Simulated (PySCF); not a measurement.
Input file:

```
{"job": {"kind": "nmr", "xc": "PBE0", "basis": "pcSseg-1"}, "charge": 0, "multiplicity": 1}
N     -1.705257     2.766116    -0.801733
C     -1.845220     1.708315    -0.390718
C     -1.993322     0.354935     0.084066
C     -1.433796    -0.583347    -0.952040
C     -0.388380    -1.384734    -0.802613
C      0.452772    -1.561233     0.414824
Si     2.012279    -0.449137     0.381815
C      1.446424     1.356447     0.697431
F      0.661449     1.394546     1.838477
H     -3.060919     0.161808     0.236004
H     -1.476394     0.269847     1.041652
H     -1.951230    -0.554834    -1.901901
H     -0.085321    -1.986088    -1.649961
H     -0.114112    -1.341428     1.320170
H      0.765615    -2.603703     0.478500
H      2.684966    -0.491383    -0.917655
H      2.903138    -0.853415     1.473248
H      0.835376     1.772056    -0.107290
H      2.282128     2.034484     0.879875
```

Launched as:

```sh
OMP_NUM_THREADS=1 python probes_run.py task.json out
```

Geometry: GFN2-xTB.

These are results of PySCF, PBE0/pcSseg-1, SCF density, gas phase, non-relativistic, not measurements.

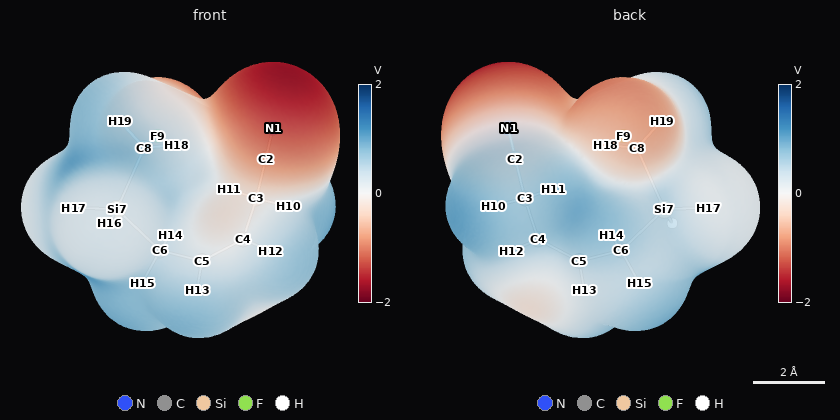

C6H10FNSi (SMILES N#CC/C=C\C[SiH2]CF). The electrostatic potential painted on the density surface at 0.001 e/bohr³, seen from the front and from behind; the colour scale runs from red (negative) to blue (positive).

**Which sites attract a positive test charge, and which a negative one?**

A positive charge is drawn to the negative regions and a negative charge to the positive ones. The most negative region (about −1.7 V) lies over N1, the most positive (about +1.0 V) over Si7 and H10. N1 is a likely acceptor of a hydrogen bond.

**What dipole moment does the calculation give?**

Its dipole moment is 4.02 D.

Time and hardware: the PBE0/pcSseg-1 NMR shielding run behind this (19 atoms in its input) needed 28 s of wall time on one thread of AMD EPYC 9B45, with a peak memory of 0.95 GiB. The host was shared with other jobs, which can slow a run.
